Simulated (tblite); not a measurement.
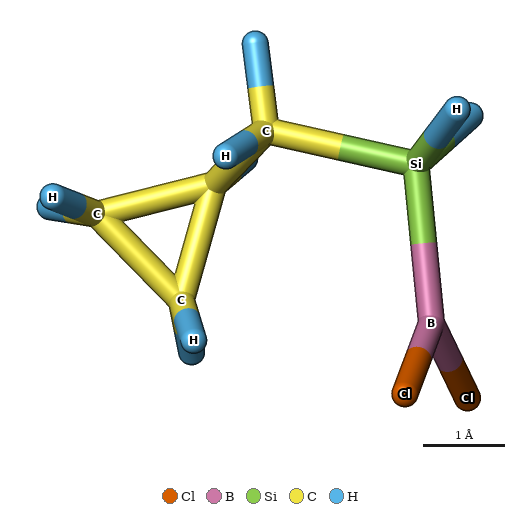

The structure (stick view, seen at a tilt).

Run report: C4H9BCl2Si, frequency calculation

- system: C4H9BCl2Si
- method: GFN2-xTB harmonic vibrations, gas phase (tblite 0.8.0)

It belongs to a series of runs on one base structure; here: H on Si replaced by BCl2.

## What the program printed
```
mode    cm-1     km/mol
  1      23.0      0.03
  2      36.0      0.02
  3      56.4      0.15
  4      97.8      0.68
  5     138.8      1.48
  6     168.3      0.40
  7     233.8      8.26
  8     328.4      9.08
  9     350.1      1.89
 10     380.5      6.68
 11     387.2      1.71
 12     464.7     47.39
 13     572.1      0.52
 14     655.1    107.27
 15     709.1     40.13
 16     737.0     88.12
 17     775.5     75.14
 18     797.0    264.62
 19     806.4     38.71
 20     841.5     16.87
 21     862.1      8.75
 22     875.7      4.50
 23     973.3     24.75
 24    1003.5      3.42
 25    1064.5      4.77
 26    1070.5      1.76
 27    1097.3      2.01
 28    1113.7      1.89
 29    1158.4      0.62
 30    1200.7      5.94
 31    1228.6      3.93
 32    1258.8      1.14
 33    1388.9      7.36
 34    1441.9      0.30
 35    1468.9      1.63
 36    1493.0      1.57
 37    2211.4    414.49
 38    2222.7    192.11
 39    2973.7     36.37
 40    2984.8     22.00
 41    3040.6     27.20
 42    3079.5     27.80
 43    3087.1     20.99
 44    3088.4     20.99
 45    3105.8     63.09
```

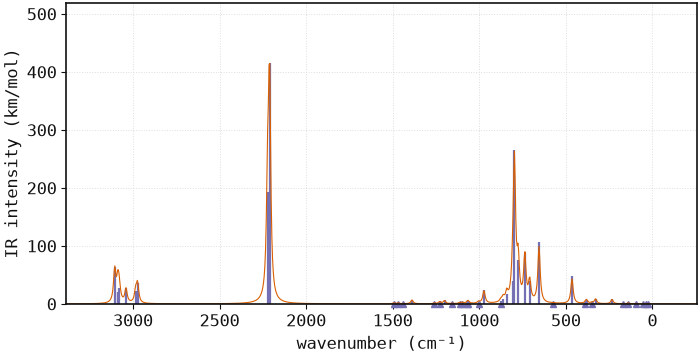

Harmonic infrared spectrum, unscaled: sticks (degenerate modes added up, dark ones marked on the axis) with a Lorentzian envelope of 16 cm⁻¹ full width, scaled to the tallest stick. 45 modes from 23 to 3106 cm⁻¹, none imaginary. The strongest line is at 2211 cm⁻¹ (414 km/mol).

This output came from the following input.

## The input
```
{"job": {"kind": "ir", "xc": "GFN2-xTB", "basis": "xTB"}, "charge": 0, "multiplicity": 1}
Cl     2.586656    -1.869202     1.016790
B      2.317444    -0.191235     0.748500
Cl     2.570382     0.850422     2.099820
Si     1.685237     0.518987    -1.003112
C     -0.193835     0.872017    -0.867066
C     -0.968333    -0.351192    -0.440303
C     -1.008919    -0.731488     1.007881
C     -2.244128    -0.209750     0.334435
H      1.888323    -0.420758    -2.115102
H      2.330451     1.782330    -1.388747
H     -0.360051     1.670759    -0.142257
H     -0.577365     1.229669    -1.823421
H     -0.923846    -1.163943    -1.155535
H     -0.969467    -1.776023     1.277510
H     -0.510664    -0.083910     1.714958
H     -3.050627    -0.899599     0.136937
H     -2.578256     0.784945     0.588803
```

The first line tells a small driver script what to run in tblite; the rest is the geometry in Å.

Command:
```bash
OMP_NUM_THREADS=1 python <driver script> task.json out
```

## Summary

| quantity | value |
| --- | --- |
| outcome | converged |
| total energy | −686.7538 eV |
| zero-point energy | 75.8430 kcal/mol |
| hardware | 1 CPU thread, shared host |
| wall time | 2.2 s |
| peak memory | 0.18 GiB |

Hardware: one thread of Intel Xeon at 2.7 GHz. The machine was shared with other jobs.
